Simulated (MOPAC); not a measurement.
# SnSe (SMILES [Se][Sn]): PM6-DH2X

Aim: the vertical ionisation energy of SnSe at PM6-DH2X, from 2 runs. 

The calculation is run with MOPAC 23.2.5.

5 further runs of the same task are left out: 5 set aside as unsound or not needed.

**1. The molecule**

SnSe: 2 atoms, total charge 0, spin state singlet. As SMILES, `[Se][Sn]`. Geometry: optimised at PM6-DH2X.

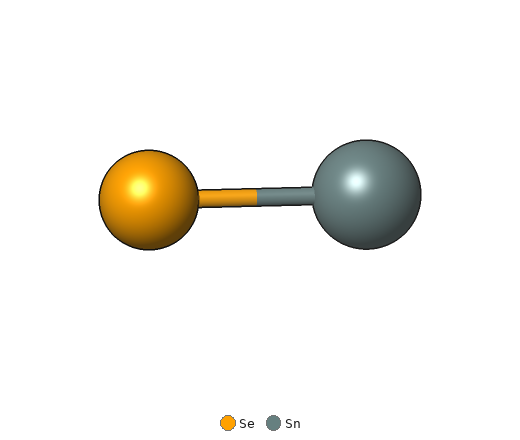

The structure, seen from a chosen angle (selenium orange, tin teal).

**2. Vibrational wavenumbers at PM6-DH2X**

File sesn.mop:

```
PM6-DH2X THERMO(200,600,200) FORCE AUX(PRECISION=6) T=10M THREADS=1
SeSn

Se     0.008036 +1    -0.001875 +1    -0.003516 +1
Sn    -0.004943 +1    -0.003659 +1     2.329803 +1
```

Launch:

```sh
mopac sesn.mop
```

sesn.out, shortened:

```text
MOPAC v23.2.5
PM6-DH2X CALCULATION RESULTS
[...]
           Empirical Formula: Se Sn  =     2 atoms
      MOLECULAR POINT GROUP   :   C*v
[...]
          *                 WARNING                   *
          *                                           *
[...]
          *              END OF WARNING               *
          *                                           *
[...]
 DIPOLE           X         Y         Z       TOTAL
 POINT-CHG.     4.282     0.000     0.000     4.282
 HYBRID        -2.096     0.000     0.000     2.096
 SUM            2.186     0.000     0.000     2.186
          GRADIENT NORM =   0.02290
[...]
          ZERO POINT ENERGY       0.527 KCAL/MOL
[...]
 FREQUENCY           368.80         Se1 -- Sn2        +100.0% (100.0%)    100.0%
[...]
   TEMP. (K)   PARTITION FUNCTION   H.O.F.    ENTHALPY  HEAT CAPACITY ENTROPY
                                   KCAL/MOL   CAL/MOLE    CAL/K/MOL  CAL/K/MOL
 298.00  VIB.     0.1203D+01                   213.7322     1.5360     1.0840
         ROT.     0.3172D+04                   592.1869     1.9872    18.0082
         INT.     0.3815D+04                   805.9190     3.5232    19.0922
         TRA.     0.2686D+28                  1480.4672     4.9680    41.7467
         TOT.                       27.455    2286.3862     8.4912    60.8389
 200.00  VIB.     0.1076D+01                    79.8929     1.1401     0.5446
         ROT.     0.2129D+04                   397.4409     1.9872    17.2157
[...]
           FORCE CONSTANT IN CARTESIAN COORDINATES (Millidynes/A)
    ATOM   CHEMICAL       X               Y               Z
   NUMBER   SYMBOL  FORCE CONSTANT  FORCE CONSTANT  FORCE CONSTANT
      1      Se        3.799849        0.001708        0.001708
      2      Sn        3.799849        0.001708        0.001708
[...]
 * JOB ENDED NORMALLY *
[...]
```

It took 0.04 s on 1 thread of Arm Neoverse N1, shared host.

**3. The doublet cation: the energy at PM6-DH2X**

File mol.mop:

```
PM6-DH2X DISP 1SCF DOUBLET CHARGE=1 AUX(PRECISION=6) T=10M THREADS=1


Se     0.008036 1    -0.001875 1    -0.003516 1
Sn    -0.004943 1    -0.003659 1     2.329803 1
```

Launch:

```sh
mopac mol.mop
```

mol.out, shortened:

```text
MOPAC v23.2.5
PM6-DH2X CALCULATION RESULTS
[...]
           Empirical Formula: Se Sn  =     2 atoms
      MOLECULAR POINT GROUP   :   C*v
[...]
          *                 WARNING                   *
          *                                           *
[...]
          *              END OF WARNING               *
          *                                           *
[...]
     SCF FIELD WAS ACHIEVED
[...]
                              SUM =        228.91869 KCAL/MOL = FINAL HEAT OF FORMATION
          TOTAL ENERGY            =       -206.17249 EV
          ELECTRONIC ENERGY       =       -318.69373 EV
          CORE-CORE REPULSION     =        112.52125 EV
          COSMO AREA              =        105.95 SQUARE ANGSTROMS
          COSMO VOLUME            =         96.82 CUBIC ANGSTROMS
          IONIZATION POTENTIAL    =         13.977027 EV
          ALPHA SOMO LUMO (EV)    =        -14.207 -6.680
          BETA  SOMO LUMO (EV)    =        -13.977 -8.572
          NO. OF ALPHA ELECTRONS  =          5
          NO. OF BETA  ELECTRONS  =          4
          MOLECULAR WEIGHT        =        197.6500         POINT GROUP:  C*v
[...]
                             CARTESIAN COORDINATES
   1   Se        0.008036000    -0.001875000    -0.003516000
   2   Sn       -0.004943000    -0.003659000     2.329803000
           Empirical Formula: Se Sn  =     2 atoms
      MOLECULAR POINT GROUP   :   C*v
[...]
              NET ATOMIC CHARGES AND DIPOLE CONTRIBUTIONS
  ATOM NO.   TYPE          CHARGE      No. of ELECS.   s-Pop       p-Pop
    1         Se           0.153208        5.8468     1.99946     3.84733
    2         Sn           0.846792        3.1532     1.91342     1.23979
 DIPOLE           X         Y         Z       TOTAL
 POINT-CHG.    -0.015    -0.002     2.760     2.760
 HYBRID         0.012     0.002    -2.070     2.070
 SUM           -0.004    -0.001     0.690     0.690
[...]
                    (S**2)  =    0.769087
[...]
 * JOB ENDED NORMALLY *
[...]
```

Wall time 0.04 s (1 thread of Arm Neoverse N1, shared host).

**4. What came out**

Level: PM6-DH2X.

| quantity | value |
| --- | --- |
| run 2, PM6-DH2X: heat of formation | 27.5 kcal/mol |
| run 2, PM6-DH2X: harmonic wavenumber | 369 cm⁻¹ |
| run 2, PM6-DH2X: zero-point energy | 2.2 kJ/mol |
| doublet cation: total energy | -7.57670 Eh |
| doublet cation: HOMO energy (over α and β) | -13.98 eV |
| doublet cation: LUMO energy (over α and β) | -8.57 eV |
| doublet cation: heat of formation | 228.9 kcal/mol |
| doublet cation: ⟨S²⟩ | 0.769 |
| vertical ionisation energy (to the doublet cation) | 8.736 eV |

In words: Removing an electron at fixed nuclei costs 8.74 eV (201 kcal/mol). The one mode (run 2, PM6-DH2X) is real, so the shape is a minimum at this level.
